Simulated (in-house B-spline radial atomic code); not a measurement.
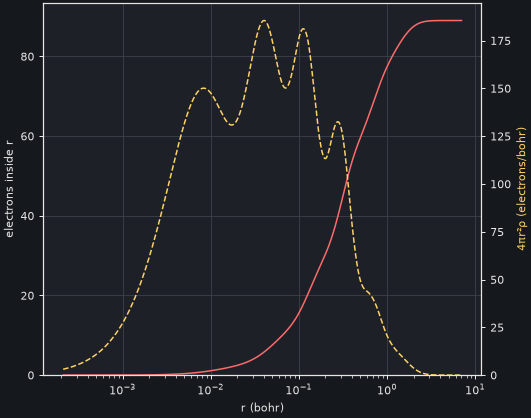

The americium ion Am⁶⁺; electrons: [Xe] 4f14 5d10 5f3 6s2 6p5 6d1 (open shells shared over both j by 2j + 1). All numbers are computed, not measured: Dirac-Hartree-Fock, average of configuration, Fermi nucleus, basis-set limit (an in-house B-spline radial code).

The plot shows the number of electrons inside radius r (solid) and the radial density 4πr²ρ (dashed).

> Read the plot.

The count levels off at 89 electrons. Half of them lie within 0.312 bohr, 90 % within 1.15 bohr and 99 % within 2.21 bohr. The radial density has minima at 0.017, 0.071 and 0.20 bohr, where the count stands at 2.1, 10.8 and 30.2; these part the shells that the density resolves.

Timing: the run behind this took 2.9 s (wall time) on one thread (processor not recorded).
